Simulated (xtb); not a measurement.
## GaN₂H₄ (charge −1): energy and gradient calculation

System: GaN₂H₄, charge −1.
Method: GFN2-xTB (xtb 6.7.1).

The geometry is that of the parent species in another charge or spin state. The geometry comes from this level: GFN2-xTB.

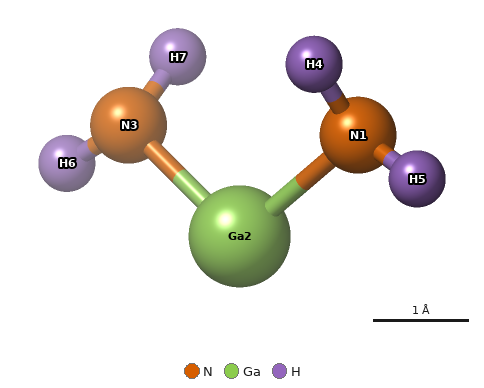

Figure 1. The structure as given in the input (ball-and-stick view, seen at a tilt; atoms are numbered from 1 in the order of the input). Sticks mark near contacts.

## The input (mol.coord)
```
$coord
     -2.466602818690     -0.996981708830     -1.332445890474  n
      0.506730060318      1.103864618439     -1.557304402043  ga
      2.395927061629      0.844254043438      1.553940689541  n
     -3.431024546393     -0.719456530168      0.308138741881  h
     -3.767792639063     -0.928932671082     -2.743806743912  h
      4.120377739395      1.681799559133      1.675317798526  h
      2.642385142803     -0.984566208191      2.096159806480  h
$end
```

## File detailed.inp
```
$chrg -1
$spin 0
$end
```

Hardware: 1 thread of Arm Neoverse N1, 98 GiB of memory available, shared host.

Launched with:
```bash
xtb --gfn 2 --grad -I detailed.inp -- mol.coord > run.log 2> xtb.err
```

## Log
```
* xtb version 6.7.1
   ID    Z sym.   atoms
    1    7 n      1, 3
    2   31 ga     2
    3    1 h      4-7

           -------------------------------------------------
          |                Calculation Setup                |
           -------------------------------------------------

          program call               : xtb --gfn 2 --grad -I detailed.inp -- mol.coord
          coordinate file            : mol.coord
          omp threads                :                     1

           -------------------------------------------------
          |                 G F N 2 - x T B                 |
           -------------------------------------------------

      * Hamiltonian:
        H0-scaling (s, p, d)           1.850000    2.230000    2.230000
        zeta-weighting                 0.500000
      * Dispersion:
        s8                             2.700000
        a1                             0.520000
        a2                             5.000000
        s9                             5.000000
      * Repulsion:
        kExp                           1.500000    1.000000
        rExp                           1.000000
      * Coulomb:
        alpha                          2.000000
        third order                    shell-resolved
        anisotropic                    true
        a3                             3.000000
        a5                             4.000000
        cn-shift                       1.200000
        cn-exp                         4.000000
        max-rad                        5.000000

          ...................................................
          :                      SETUP                      :
          :.................................................:
          :  # basis functions                  22          :
          :  # atomic orbitals                  21          :
          :  # shells                           11          :
          :  # electrons                        18          :
          :  max. iterations                   250          :
          :  Hamiltonian                  GFN2-xTB          :
          :  restarted?                      false          :
          :  GBSA solvation                  false          :
          :  PC potential                    false          :
          :  electronic temp.          300.0000000     K    :
          :  accuracy                    1.0000000          :
          :  -> integral cutoff          0.2500000E+02      :
          :  -> integral neglect         0.1000000E-07      :
          :  -> SCF convergence          0.1000000E-05 Eh   :
          :  -> wf. convergence          0.1000000E-03 e    :
          :  Broyden damping             0.4000000          :
          :  net charge                         -1          :
          :  unpaired electrons                  0          :
          ...................................................

 iter      E             dE          RMSdq      gap      omega  full diag
   1     -9.2600268 -0.926003E+01  0.102E+01    3.14       0.0  T
   2     -9.3246470 -0.646202E-01  0.463E+00    4.01       1.0  T
   3     -9.3247974 -0.150384E-03  0.265E+00    4.04       1.0  T
   4     -9.3248839 -0.865598E-04  0.292E-01    4.09       1.0  T
   5     -9.3248872 -0.321642E-05  0.881E-02    4.10       1.0  T
   6     -9.3248885 -0.132868E-05  0.961E-03    4.10       3.9  T
   7     -9.3248885 -0.244169E-07  0.414E-03    4.10       9.1  T
   8     -9.3248885 -0.358228E-08  0.150E-03    4.10      25.2  T
   9     -9.3248885 -0.832951E-09  0.225E-04    4.10     168.0  T
  10     -9.3248885 -0.115037E-10  0.622E-05    4.10     607.9  T

   *** convergence criteria satisfied after 10 iterations ***

         #    Occupation            Energy/Eh            Energy/eV
      -------------------------------------------------------------
         1        2.0000           -0.3581088              -9.7446
       ...           ...                  ...                  ...
         3        2.0000           -0.2785599              -7.5800
         4        2.0000           -0.2740872              -7.4583
         5        2.0000           -0.2430545              -6.6138
         6        2.0000           -0.1999340              -5.4405
         7        2.0000           -0.1501300              -4.0852
         8        2.0000           -0.1402575              -3.8166
         9        2.0000           -0.0772824              -2.1030 (HOMO)
        10                          0.0735648               2.0018 (LUMO)
        11                          0.1571316               4.2758
        12                          0.1822667               4.9597
        13                          0.2542545               6.9186
        14                          0.2743305               7.4649
       ...                                ...                  ...
        21                          1.1168873              30.3921
      -------------------------------------------------------------
                  HL-Gap            0.1508472 Eh            4.1048 eV
             Fermi-level           -0.0018588 Eh           -0.0506 eV

 SCC (total)                   0 d,  0 h,  0 min,  0.004 sec
 SCC setup                      ...        0 min,  0.000 sec (  2.224%)
 Dispersion                     ...        0 min,  0.000 sec (  0.841%)
 classical contributions        ...        0 min,  0.000 sec (  0.166%)
 integral evaluation            ...        0 min,  0.001 sec ( 13.990%)
 iterations                     ...        0 min,  0.002 sec ( 55.996%)
 molecular gradient             ...        0 min,  0.001 sec ( 23.704%)
 printout                       ...        0 min,  0.000 sec (  2.746%)

         :::::::::::::::::::::::::::::::::::::::::::::::::::::
         ::                     SUMMARY                     ::
         :::::::::::::::::::::::::::::::::::::::::::::::::::::
         :: total energy              -9.247392376396 Eh    ::
         :: gradient norm              0.042501372820 Eh/a0 ::
         :: HOMO-LUMO gap              4.104760247231 eV    ::
         ::.................................................::
         :: SCC energy                -9.324888563271 Eh    ::
         :: -> isotropic ES            0.167494404475 Eh    ::
         :: -> anisotropic ES         -0.000578972968 Eh    ::
         :: -> anisotropic XC          0.006839525703 Eh    ::
         :: -> dispersion             -0.002981527670 Eh    ::
         :: repulsion energy           0.077496186875 Eh    ::
         :: add. restraining           0.000000000000 Eh    ::
         :: total charge              -1.000000000000 e     ::
         :::::::::::::::::::::::::::::::::::::::::::::::::::::

           -------------------------------------------------
          |                Property Printout                |
           -------------------------------------------------

    * Orbital Energies and Occupations

         #    Occupation            Energy/Eh            Energy/eV
      -------------------------------------------------------------
         1        2.0000           -0.3581088              -9.7446
         2        2.0000           -0.3574881              -9.7277
         3        2.0000           -0.2785599              -7.5800
         4        2.0000           -0.2740872              -7.4583
         5        2.0000           -0.2430545              -6.6138
         6        2.0000           -0.1999340              -5.4405
         7        2.0000           -0.1501300              -4.0852
         8        2.0000           -0.1402575              -3.8166
         9        2.0000           -0.0772824              -2.1030 (HOMO)
        10                          0.0735648               2.0018 (LUMO)
        11                          0.1571316               4.2758
        12                          0.1822667               4.9597
        13                          0.2542545               6.9186
        14                          0.2743305               7.4649
        15                          0.3101185               8.4388
        16                          0.3395880               9.2407
        17                          0.3534863               9.6189
        18                          0.4454335              12.1209
        19                          0.4462995              12.1444
        20                          0.7631845              20.7673
        21                          1.1168873              30.3921
      -------------------------------------------------------------
                  HL-Gap            0.1508472 Eh            4.1048 eV
             Fermi-level           -0.0018588 Eh           -0.0506 eV

     #   Z          covCN         q      C6AA      α(0)
     1   7          2.520    -0.481    32.777     8.502
     2  31          1.601    -0.282   231.777    34.486
     3   7          2.519    -0.481    32.785     8.503
     4   1          0.860     0.067     2.128     2.285
     5   1          0.860     0.055     2.278     2.364
     6   1          0.860     0.055     2.279     2.365
     7   1          0.860     0.068     2.127     2.284

 Mol. C6AA /au·bohr⁶  :       1028.723320
 Mol. C8AA /au·bohr⁸  :      54029.598772
 Mol. α(0) /au        :         60.790817

Wiberg/Mayer (AO) data.
largest (>0.10) Wiberg bond orders for each atom

 ---------------------------------------------------------------------------
     #   Z sym  total        # sym  WBO       # sym  WBO       # sym  WBO
 ---------------------------------------------------------------------------
     1   7      2.949 --     2      1.026     5      0.964     4      0.953
     2  31      2.196 --     1      1.026     3      1.026
     3   7      2.949 --     2      1.026     6      0.964     7      0.952
     4   1      0.995 --     1      0.953
     5   1      0.997 --     1      0.964
     6   1      0.997 --     3      0.964
     7   1      0.995 --     3      0.952
 ---------------------------------------------------------------------------

Topologies differ in total number of bonds
Writing topology from bond orders to xtbtopo.mol

molecular dipole:
                 x           y           z       tot (Debye)
 q only:       -0.143      -0.312       0.436
   full:       -0.343      -0.744       1.044       3.372
molecular quadrupole (traceless):
                xx          xy          yy          xz          yz          zz
 q only:       -1.448      -2.631       1.451      -2.859      -0.971      -0.003
  q+dip:        2.650      -3.164      -0.383      -0.630       0.327      -2.267
   full:        3.220      -3.953      -0.252      -0.623       0.992      -2.968

           -------------------------------------------------
          | TOTAL ENERGY               -9.247392376396 Eh   |
          | GRADIENT NORM               0.042501372820 Eh/α |
          | HOMO-LUMO GAP               4.104760247231 eV   |
           -------------------------------------------------

------------------------------------------------------------------------
------------------------------------------------------------------------
 total:
 *  cpu-time:     0 d,  0 h,  0 min,  0.014 sec
 * ratio c/w:     0.968 speedup
 SCF:
 *  cpu-time:     0 d,  0 h,  0 min,  0.004 sec
 * ratio c/w:     1.000 speedup
```

## Standard error
```
normal termination of xtb
```

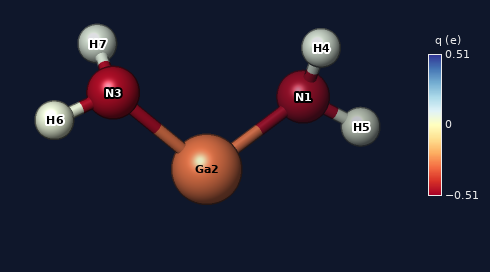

Figure 2. Mulliken charges, as the colour of each atom (ball-and-stick view, seen at a tilt; atoms are numbered from 1 in the order of the input). By element: N −0.48, Ga −0.28 and H +0.05 to +0.07 e.

## Results in brief

- outcome: converged
- electrons treated: 18
- total energy: −9.247392 hartree
- dispersion energy: −0.002982 hartree
- basis functions: 22
- largest force: 1.900 eV/Å
- HOMO: −2.10 eV
- LUMO: 2.00 eV
- peak memory: 0.072 GiB
